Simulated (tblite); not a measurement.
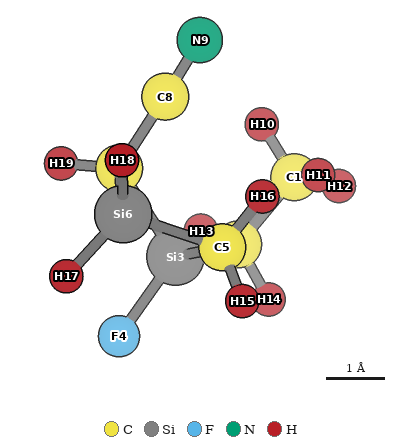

Fig. 1: The input geometry (ball-and-stick view, seen at a tilt; atoms are numbered from 1 in the order of the input). Bond lengths as drawn: C–C 1.47 to 1.52 Å, C–H 1.09 to 1.12 Å, C–N 1.14 Å, C–Si 1.83 to 1.90 Å, F–Si 1.69 Å and H–Si 1.45 to 1.46 Å.

Run report: C5H10FNSi2, geometry relaxation (part 1 of 2)

C5H10FNSi2, computed with GFN2-xTB geometry optimisation, gas phase (tblite 0.8.0).

It belongs to a series of runs on one base structure; here: H on Si replaced by F.

## Input file
```
{"job": {"kind": "relax", "xc": "GFN2-xTB", "basis": "xTB"}, "charge": 0, "multiplicity": 1}
C      2.004100     1.157600    -0.059400
C      1.876800    -0.322600    -0.357200
Si     0.189700    -0.989100    -0.096000
F      0.051900    -2.661700    -0.263000
C     -0.722100    -0.436700     1.461500
Si    -2.267000    -0.723300     0.421900
C     -1.191500    -0.089100    -1.003800
C     -1.090200     1.376700    -0.928000
N     -1.018500     2.518900    -0.897900
H      1.648000     1.695800    -0.958600
H      1.426900     1.402600     0.852800
H      3.076400     1.370200     0.040800
H      2.118800    -0.431200    -1.426700
H      2.621400    -0.922000     0.211600
H     -0.615900    -1.087300     2.327800
H     -0.653700     0.664900     1.664000
H     -2.593400    -2.130000     0.217200
H     -3.409800     0.108500     0.760600
H     -1.461600    -0.493000    -1.974900
```

The first line tells a small driver script what to run in tblite; the rest is the geometry in Å.

Hardware: 1 CPU thread, shared host.

Command:
```bash
OMP_NUM_THREADS=1 python <driver script> task.json out
```

## Log
```
step      E/eV     max force
  0    -731.25088    2.172
  1    -731.42376    3.184
  2    -731.48234    3.719
  3    -731.64021    0.986
  4    -731.73855    0.980
  5    -731.81155    1.048
  6    -731.83698    0.429
  7    -731.85782    0.461
  8    -731.87296    0.572
  9    -731.88764    0.364
 10    -731.89889    0.263
 11    -731.91244    0.423
 12    -731.92822    0.587
 13    -731.94422    0.467
 14    -731.95793    0.268
 15    -731.96966    0.265
 16    -731.98057    0.447
 17    -731.99071    0.407
 18    -731.99998    0.269
 19    -732.00938    0.245
 20    -732.01976    0.414
 21    -732.03089    0.490
 22    -732.04205    0.357
 23    -732.05304    0.235
 24    -732.06323    0.320
 25    -732.07138    0.256
 26    -732.07753    0.222
 27    -732.08234    0.200
 28    -732.08616    0.205
 29    -732.08947    0.185
 30    -732.09259    0.139
 31    -732.09556    0.154
 32    -732.09826    0.102
 33    -732.10056    0.106
 34    -732.10261    0.106
 35    -732.10472    0.145
 36    -732.10700    0.132
 37    -732.10947    0.150
 38    -732.11203    0.160
 39    -732.11426    0.142
 40    -732.11626    0.111
 41    -732.11802    0.109
 42    -732.11966    0.103
 43    -732.12149    0.138
 44    -732.12344    0.141
 45    -732.12506    0.117
 46    -732.12621    0.082
 47    -732.12702    0.080
 48    -732.12770    0.067
 49    -732.12833    0.073
 50    -732.12892    0.058
 51    -732.12946    0.061
 52    -732.13002    0.075
 53    -732.13064    0.071
 54    -732.13147    0.092
 55    -732.13241    0.084
 56    -732.13331    0.074
 57    -732.13428    0.076
 58    -732.13543    0.081
 59    -732.13687    0.091
 60    -732.13866    0.119
 61    -732.14071    0.132
 62    -732.14274    0.120
 63    -732.14434    0.081
 64    -732.14551    0.088
 65    -732.14650    0.133
 66    -732.14768    0.086
 67    -732.14944    0.104
 68    -732.15179    0.109
 69    -732.15378    0.106
 70    -732.15501    0.074
 71    -732.15576    0.075
 72    -732.15639    0.059
 73    -732.15703    0.056
 74    -732.15751    0.069
 75    -732.15790    0.072
 76    -732.15822    0.057
 77    -732.15869    0.044
 78    -732.15904    0.062
 79    -732.15947    0.063
 80    -732.15989    0.058
 81    -732.16046    0.060
 82    -732.16121    0.065
 83    -732.16209    0.080
 84    -732.16286    0.138
 85    -732.16325    0.076
 86    -732.16396    0.074
 87    -732.16444    0.050
 88    -732.16503    0.041
 89    -732.16548    0.054
 90    -732.16590    0.097
 91    -732.16630    0.056
 92    -732.16671    0.059
 93    -732.16705    0.044
 94    -732.16742    0.040
 95    -732.16783    0.041
 96    -732.16827    0.050
 97    -732.16866    0.032
 98    -732.16892    0.030
 99    -732.16911    0.030
100    -732.16930    0.035
101    -732.16957    0.033
102    -732.16992    0.064
103    -732.17008    0.041
104    -732.17016    0.047
105    -732.17025    0.030
106    -732.17033    0.020
107    -732.17041    0.023
108    -732.17051    0.035
109    -732.17063    0.040
110    -732.17079    0.034
111    -732.17094    0.026
112    -732.17106    0.031
113    -732.17116    0.024
114    -732.17124    0.031
115    -732.17130    0.021
116    -732.17133    0.011
117    -732.17135    0.010
```

## Trajectory as extended XYZ (Å, eV, eV/Å), 25 of the 118 frames kept, from step=0 to step=117
```
19
Properties=species:S:1:pos:R:3:forces:R:3 step=0 energy=-731.25088
C     2.0041    1.1576   -0.0594    0.1010   0.1200  -0.1600
C     1.8768   -0.3226   -0.3572    1.4930  -0.6850  -0.6900
Si    0.1897   -0.9891   -0.0960    0.3020  -0.9430   0.3630
F     0.0519   -2.6617   -0.2630    0.1950   1.4090   0.0220
C    -0.7221   -0.4367    1.4615   -0.1300  -0.0870   0.7720
Si   -2.2670   -0.7233    0.4219   -1.4940   0.1880   0.5230
C    -1.1915   -0.0891   -1.0038   -0.3910   1.2800  -0.8230
C    -1.0902    1.3767   -0.9280   -0.1290  -2.0540  -0.6940
N    -1.0185    2.5189   -0.8979   -0.0440   0.0120   0.1050
H     1.6480    1.6958   -0.9586   -0.0370   0.0520   0.8940
H     1.4269    1.4026    0.8528    0.6040   0.2680  -0.6770
H     3.0764    1.3702    0.0408   -0.4400   0.2780   0.2680
H     2.1188   -0.4312   -1.4267    0.2460  -0.2830   0.3260
H     2.6214   -0.9220    0.2116   -0.3860   0.4110  -0.3470
H    -0.6159   -1.0873    2.3278    0.0870   0.6220   0.2230
H    -0.6537    0.6649    1.6640    0.2400  -1.2590   0.1630
H    -2.5934   -2.1300    0.2172   -0.0850   0.0440  -0.0020
H    -3.4098    0.1085    0.7606   -0.1540   0.0230  -0.0170
H    -1.4616   -0.4930   -1.9749    0.0210   0.6040  -0.2500
19
Properties=species:S:1:pos:R:3:forces:R:3 step=5 energy=-731.81155
C     2.0319    1.1327   -0.0782    0.1050   0.3980  -0.0040
C     1.9289   -0.3472   -0.3968    0.3790  -0.0620  -0.1000
Si    0.2078   -0.9580   -0.0694   -0.0770  -0.0600  -0.1690
F     0.0713   -2.5693   -0.2713    0.1090   0.1100  -0.0910
C    -0.7615   -0.4942    1.4810    0.0270   0.0100   0.3960
Si   -2.3447   -0.7010    0.4472   -0.3020   0.0600   0.0010
C    -1.2281   -0.1043   -1.0217   -0.1250  -0.0410  -0.2610
C    -1.1012    1.3066   -1.0030   -0.0640   0.8400   0.2570
N    -1.0260    2.4551   -0.8910   -0.0550  -1.0220  -0.2270
H     1.6286    1.7222   -0.8926   -0.0060   0.0750  -0.1230
H     1.4791    1.4286    0.8051   -0.0140  -0.1410   0.2050
H     3.0638    1.4173    0.0738    0.2450   0.1050  -0.0460
H     2.1796   -0.4803   -1.4510    0.1800  -0.1670   0.1150
H     2.6437   -0.9139    0.2030    0.0250   0.0260  -0.1250
H    -0.6056   -1.0419    2.3987   -0.0890  -0.1200   0.1090
H    -0.6181    0.5643    1.6968    0.0040  -0.0790   0.0790
H    -2.6135   -2.1218    0.2180   -0.1830   0.1230   0.0330
H    -3.4787    0.1425    0.7731   -0.1200   0.0320   0.0090
H    -1.4671   -0.4282   -2.0292   -0.0380  -0.0870  -0.0570
19
Properties=species:S:1:pos:R:3:forces:R:3 step=10 energy=-731.89889
C     2.0657    1.1676   -0.0831    0.0440  -0.1950  -0.0410
C     1.9662   -0.3291   -0.4067   -0.1020  -0.0290   0.0320
Si    0.2092   -0.9325   -0.0813    0.0700   0.0670   0.0960
F     0.1023   -2.5420   -0.3016    0.0810   0.0160  -0.0860
C    -0.7753   -0.5155    1.5095   -0.0040  -0.0120  -0.1690
Si   -2.3818   -0.6793    0.4591    0.0870  -0.0180   0.0610
C    -1.2632   -0.1286   -1.0398    0.0080  -0.0920   0.1530
C    -1.1352    1.2789   -0.9920   -0.0260   0.0110  -0.1670
N    -1.0278    2.4195   -0.9214   -0.0380   0.0300  -0.0050
H     1.6327    1.7471   -0.8978    0.1050   0.0110   0.1490
H     1.5052    1.3996    0.8249    0.2120   0.0260  -0.1200
H     3.1047    1.4592    0.0635   -0.0840   0.0620  -0.0800
H     2.2419   -0.5207   -1.4455    0.0260   0.1250   0.0180
H     2.6702   -0.9106    0.1899   -0.0160   0.0980   0.1100
H    -0.6287   -1.0701    2.4348   -0.0980  -0.0400  -0.2410
H    -0.6124    0.5385    1.7334   -0.0470  -0.0450   0.1090
H    -2.6721   -2.0931    0.2277   -0.1830   0.0500   0.0510
H    -3.5275    0.1620    0.7784    0.0240   0.0030  -0.0140
H    -1.4838   -0.4417   -2.0591   -0.0600  -0.0690   0.1440
19
Properties=species:S:1:pos:R:3:forces:R:3 step=15 energy=-731.96966
C     2.1204    1.1704   -0.0968   -0.0040   0.1640   0.0680
C     1.9953   -0.3182   -0.4049    0.0750   0.1110   0.0400
Si    0.2273   -0.9037   -0.0830    0.0020   0.0080  -0.0880
F     0.1744   -2.5069   -0.3701    0.0200   0.0040   0.0160
C    -0.7873   -0.5253    1.4968   -0.0710  -0.0550   0.0350
Si   -2.4069   -0.6625    0.4837   -0.0540   0.0040  -0.1140
C    -1.2901   -0.1584   -1.0196    0.0350   0.1080  -0.0810
C    -1.1794    1.2530   -1.0308    0.0560  -0.2030  -0.0370
N    -1.0518    2.3902   -0.9660   -0.0530   0.2420  -0.0590
H     1.6686    1.7783   -0.8718   -0.1690  -0.0200  -0.0750
H     1.6059    1.3800    0.8332    0.0080   0.1910   0.1400
H     3.1458    1.5106    0.0095    0.1690  -0.2010  -0.0340
H     2.3096   -0.5139   -1.4291   -0.0730  -0.0230  -0.0640
H     2.6872   -0.8735    0.2270   -0.0200  -0.0740   0.0940
H    -0.6926   -1.1458    2.3760    0.1040  -0.1590   0.0750
H    -0.6312    0.5042    1.8141    0.0180  -0.0220   0.0020
H    -2.8198   -2.0438    0.2646   -0.0400  -0.0810   0.0470
H    -3.5549    0.1824    0.7783    0.0410   0.1140   0.0450
H    -1.5304   -0.5079   -2.0184   -0.0420  -0.1070  -0.0080
19
Properties=species:S:1:pos:R:3:forces:R:3 step=20 energy=-732.01976
C     2.1578    1.2052   -0.0880    0.0010  -0.0640  -0.0200
C     2.0145   -0.2854   -0.3829   -0.1510  -0.1330   0.0570
Si    0.2386   -0.8784   -0.0916   -0.1670  -0.0320   0.0340
F     0.2296   -2.4800   -0.4104   -0.0080   0.0460   0.0270
C    -0.8069   -0.5622    1.4932    0.0820  -0.0830   0.0300
Si   -2.4331   -0.6559    0.4732    0.0120   0.0010   0.0750
C    -1.2982   -0.1625   -1.0296   -0.0270  -0.0790  -0.0050
C    -1.1879    1.2474   -1.0806   -0.1100   0.3210  -0.0410
N    -1.0948    2.3934   -1.0242   -0.0180  -0.3970  -0.1150
H     1.6505    1.7869   -0.8563    0.1170   0.0300   0.0940
H     1.6961    1.4442    0.8688    0.1160   0.0550  -0.0330
H     3.2103    1.4808   -0.0464   -0.0790   0.1020  -0.0720
H     2.3244   -0.5016   -1.4125   -0.0350   0.0580   0.2020
H     2.6791   -0.8582    0.2728   -0.0520   0.0680  -0.0930
H    -0.6995   -1.2402    2.3351    0.0310   0.0110  -0.0380
H    -0.6437    0.4519    1.8669   -0.0270  -0.1740  -0.0270
H    -2.9289   -2.0287    0.3062    0.0850   0.1170  -0.0170
H    -3.5455    0.2385    0.7913    0.1270   0.0400  -0.0110
H    -1.5724   -0.5860   -1.9925    0.1020   0.1130  -0.0460
19
Properties=species:S:1:pos:R:3:forces:R:3 step=24 energy=-732.06323
C     2.2056    1.2297   -0.0785   -0.0160   0.0890   0.0280
C     1.9952   -0.2562   -0.3364    0.1060   0.0760   0.0150
Si    0.2191   -0.8539   -0.0918    0.0390  -0.0340  -0.0990
F     0.2920   -2.4399   -0.4543   -0.0660  -0.1120  -0.0060
C    -0.8197   -0.6363    1.4931   -0.0770   0.0150   0.0420
Si   -2.4553   -0.6414    0.4865    0.0230   0.0030  -0.0050
C    -1.3295   -0.1830   -1.0418   -0.0420   0.0290   0.0620
C    -1.2423    1.2279   -1.1503   -0.0640  -0.3130   0.0080
N    -1.1436    2.3701   -1.1288   -0.0060   0.1630  -0.1100
H     1.6617    1.8113   -0.8144    0.0050   0.1150  -0.0610
H     1.8414    1.5265    0.9015    0.0190  -0.0710   0.0550
H     3.2639    1.4793   -0.1362   -0.0470   0.0330  -0.0460
H     2.3382   -0.4827   -1.3447   -0.1310  -0.0210  -0.1720
H     2.6601   -0.8295    0.3058   -0.0260  -0.0980   0.2320
H    -0.6996   -1.3582    2.2905   -0.0140  -0.1060   0.0240
H    -0.6614    0.3447    1.9300    0.0500   0.0720   0.0680
H    -3.0372   -1.9768    0.3480    0.0620   0.0100  -0.0610
H    -3.5057    0.3229    0.8056    0.1030   0.0450   0.0160
H    -1.5928   -0.6453   -1.9912    0.0830   0.1060   0.0090
19
Properties=species:S:1:pos:R:3:forces:R:3 step=29 energy=-732.08947
C     2.2227    1.2553   -0.0724   -0.0010  -0.0250  -0.0310
C     1.9919   -0.2340   -0.3075   -0.0650  -0.0670  -0.0490
Si    0.2157   -0.8540   -0.0942   -0.0710  -0.0220   0.0240
F     0.2990   -2.4427   -0.4723   -0.0440   0.0760   0.0190
C    -0.8253   -0.6746    1.5003    0.0610   0.0260   0.0360
Si   -2.4571   -0.6363    0.4965   -0.0140  -0.0090  -0.0150
C    -1.3452   -0.1948   -1.0370    0.1160   0.0010  -0.0300
C    -1.2753    1.2105   -1.1822    0.0750   0.1690  -0.0030
N    -1.1790    2.3550   -1.2210   -0.0590  -0.1590  -0.0630
H     1.6661    1.8463   -0.7959   -0.0520  -0.0010   0.0650
H     1.9205    1.5594    0.9272   -0.0220  -0.0480  -0.0280
H     3.2788    1.4839   -0.1933    0.0380   0.0450   0.0210
H     2.3052   -0.4728   -1.3275    0.0500  -0.0350   0.0610
H     2.6275   -0.8240    0.3619   -0.0220   0.1080  -0.0790
H    -0.7008   -1.4370    2.2628   -0.0520   0.0120  -0.0180
H    -0.6580    0.2913    1.9738    0.0470  -0.0590   0.0510
H    -3.0678   -1.9539    0.3489    0.0010  -0.0220  -0.0460
H    -3.4471    0.3852    0.8194    0.0250   0.0220   0.0360
H    -1.5814   -0.6535   -1.9951   -0.0100  -0.0150   0.0480
19
Properties=species:S:1:pos:R:3:forces:R:3 step=34 energy=-732.10261
C     2.2354    1.2665   -0.0774   -0.0560   0.0000   0.0160
C     1.9808   -0.2213   -0.3046    0.0630   0.0230   0.0020
Si    0.2093   -0.8497   -0.0866    0.0860   0.0340   0.0510
F     0.2910   -2.4292   -0.4838   -0.0110  -0.0400   0.0120
C    -0.8257   -0.6946    1.5123   -0.0240  -0.0310  -0.0180
Si   -2.4573   -0.6293    0.4994    0.0420   0.0490   0.0150
C    -1.3340   -0.1997   -1.0345   -0.0800   0.0280   0.0220
C    -1.2766    1.2011   -1.2090   -0.0240  -0.0080  -0.0730
N    -1.2190    2.3427   -1.3042    0.0120   0.1010  -0.0220
H     1.6512    1.8724   -0.7640   -0.0340  -0.0020  -0.0200
H     1.9674    1.5549    0.9353   -0.0250  -0.0040   0.0360
H     3.2905    1.5008   -0.2249   -0.0840  -0.0480  -0.0130
H     2.3083   -0.4861   -1.3111    0.0270  -0.0100  -0.0270
H     2.6085   -0.7919    0.3820    0.0580  -0.0350  -0.0060
H    -0.7246   -1.4908    2.2415   -0.0060  -0.0230   0.0100
H    -0.6373    0.2425    2.0305   -0.0080  -0.0200   0.0220
H    -3.0940   -1.9376    0.3340    0.0330   0.0760  -0.0150
H    -3.4046    0.4287    0.8408    0.0140  -0.0390   0.0110
H    -1.5789   -0.6701   -1.9833    0.0170  -0.0520  -0.0010
19
Properties=species:S:1:pos:R:3:forces:R:3 step=39 energy=-732.11426
C     2.2241    1.2770   -0.0741    0.0410  -0.0120   0.0140
C     1.9876   -0.2134   -0.2979   -0.0180  -0.0450   0.0350
Si    0.2178   -0.8390   -0.0706   -0.0570  -0.0350  -0.0870
F     0.2809   -2.4185   -0.4854    0.0090   0.0280   0.0190
C    -0.8251   -0.7282    1.5261    0.0490   0.0000   0.0570
Si   -2.4422   -0.6027    0.5052   -0.0240   0.0200   0.0120
C    -1.3324   -0.1853   -1.0317    0.1310   0.0360  -0.0400
C    -1.2910    1.2084   -1.2746   -0.0240   0.0100   0.0280
N    -1.2563    2.3491   -1.4036    0.0220  -0.0950  -0.0380
H     1.6159    1.8915   -0.7343   -0.0280  -0.0810   0.0290
H     2.0048    1.5548    0.9560   -0.0420  -0.0190  -0.0740
H     3.2718    1.5009   -0.2660   -0.0030   0.0880   0.0040
H     2.3242   -0.4953   -1.2987   -0.0310   0.0720   0.0080
H     2.6198   -0.7702    0.3965    0.0390  -0.0310   0.0010
H    -0.7503   -1.5613    2.2185    0.0220  -0.0090  -0.0390
H    -0.6236    0.1754    2.0975   -0.0230  -0.0210  -0.0160
H    -3.1097   -1.8874    0.3135   -0.0090  -0.0020  -0.0060
H    -3.3577    0.4647    0.8730   -0.0760   0.0650   0.0410
H    -1.5682   -0.7111   -1.9568    0.0230   0.0340   0.0530
19
Properties=species:S:1:pos:R:3:forces:R:3 step=44 energy=-732.12344
C     2.2089    1.2689   -0.0720   -0.0240   0.0200   0.0210
C     1.9959   -0.2244   -0.2935    0.0250  -0.0030  -0.0230
Si    0.2236   -0.8417   -0.0695    0.0410  -0.0360   0.1300
F     0.2625   -2.4229   -0.4715    0.0210  -0.0060  -0.0250
C    -0.8162   -0.7381    1.5351   -0.0020   0.0170  -0.0260
Si   -2.4312   -0.5754    0.5113   -0.0310  -0.0040   0.0230
C    -1.3064   -0.1685   -1.0272   -0.1030  -0.0330   0.0490
C    -1.2875    1.2165   -1.2986    0.0820   0.0710  -0.0100
N    -1.2620    2.3531   -1.4604   -0.0010  -0.0500  -0.0240
H     1.5746    1.8667   -0.7215   -0.0140  -0.0480  -0.0380
H     1.9783    1.5372    0.9548    0.0110   0.0260   0.0500
H     3.2474    1.5278   -0.2715   -0.0270   0.0380   0.0230
H     2.3222   -0.4843   -1.3024    0.0030  -0.0100  -0.0070
H     2.6445   -0.7769    0.3908   -0.0210  -0.0120  -0.0380
H    -0.7528   -1.5887    2.2082    0.0180   0.0300  -0.0460
H    -0.6145    0.1531    2.1250    0.0190  -0.0340  -0.0140
H    -3.0933   -1.8603    0.2883   -0.0230   0.0330   0.0120
H    -3.3563    0.4842    0.9020    0.0310  -0.0190  -0.0190
H    -1.5474   -0.7171   -1.9350   -0.0040   0.0190  -0.0350
19
Properties=species:S:1:pos:R:3:forces:R:3 step=49 energy=-732.12833
C     2.2027    1.2712   -0.0655   -0.0190  -0.0050  -0.0020
C     2.0032   -0.2251   -0.2902   -0.0010   0.0210   0.0110
Si    0.2300   -0.8445   -0.0554    0.0120   0.0250  -0.0670
F     0.2687   -2.4208   -0.4774    0.0220  -0.0100  -0.0030
C    -0.8164   -0.7479    1.5387   -0.0150  -0.0140  -0.0030
Si   -2.4337   -0.5602    0.5198    0.0230   0.0030  -0.0090
C    -1.3059   -0.1659   -1.0166    0.0390   0.0040  -0.0120
C    -1.2769    1.2145   -1.3179   -0.0070  -0.0030   0.0250
N    -1.2671    2.3459   -1.5130    0.0430  -0.0280  -0.0150
H     1.5495    1.8469   -0.7162   -0.0160   0.0210   0.0210
H     1.9842    1.5388    0.9660   -0.0220   0.0070  -0.0230
H     3.2324    1.5562   -0.2786   -0.0340  -0.0270   0.0150
H     2.3255   -0.4793   -1.3023   -0.0190  -0.0010   0.0060
H     2.6558   -0.7805    0.3864    0.0090  -0.0050  -0.0080
H    -0.7550   -1.6154    2.1871   -0.0100  -0.0110   0.0250
H    -0.6049    0.1244    2.1502    0.0130   0.0080   0.0070
H    -3.1122   -1.8327    0.2839   -0.0330   0.0030   0.0250
H    -3.3480    0.5045    0.9172    0.0260   0.0040  -0.0050
H    -1.5417   -0.7209   -1.9239   -0.0100   0.0100   0.0140
19
Properties=species:S:1:pos:R:3:forces:R:3 step=54 energy=-732.13147
C     2.1857    1.2747   -0.0595    0.0110   0.0130  -0.0020
C     2.0044   -0.2220   -0.2836   -0.0240  -0.0260  -0.0200
Si    0.2365   -0.8460   -0.0565   -0.0420  -0.0610   0.0540
F     0.2827   -2.4213   -0.4831    0.0090  -0.0040  -0.0120
C    -0.8124   -0.7640    1.5407    0.0310  -0.0090   0.0230
Si   -2.4260   -0.5499    0.5240   -0.0110  -0.0170   0.0110
C    -1.2958   -0.1631   -1.0118   -0.0330  -0.0060  -0.0010
C    -1.2682    1.2125   -1.3309    0.0260  -0.0160  -0.0420
N    -1.2527    2.3354   -1.5678    0.0310   0.0180   0.0230
H     1.5188    1.8425   -0.7032   -0.0030   0.0170   0.0100
H     1.9791    1.5475    0.9722   -0.0480  -0.0300   0.0130
H     3.2087    1.5665   -0.2827    0.0410   0.0300  -0.0170
H     2.3181   -0.4733   -1.2986    0.0130   0.0260  -0.0280
H     2.6652   -0.7823    0.3808   -0.0010   0.0420   0.0240
H    -0.7605   -1.6430    2.1761   -0.0030   0.0070  -0.0060
H    -0.5921    0.0947    2.1706   -0.0030  -0.0180  -0.0310
H    -3.1402   -1.8049    0.2913   -0.0010   0.0180   0.0170
H    -3.3206    0.5275    0.9277    0.0100   0.0320   0.0000
H    -1.5406   -0.7223   -1.9132   -0.0030  -0.0160  -0.0160
```

The GFN2-xTB geometry optimisation behind this (19 atoms in its input) took 2.1 s of wall time on one thread of Arm Neoverse N1, with a peak memory of 0.18 GiB. The machine was shared with other jobs, which can slow a run.
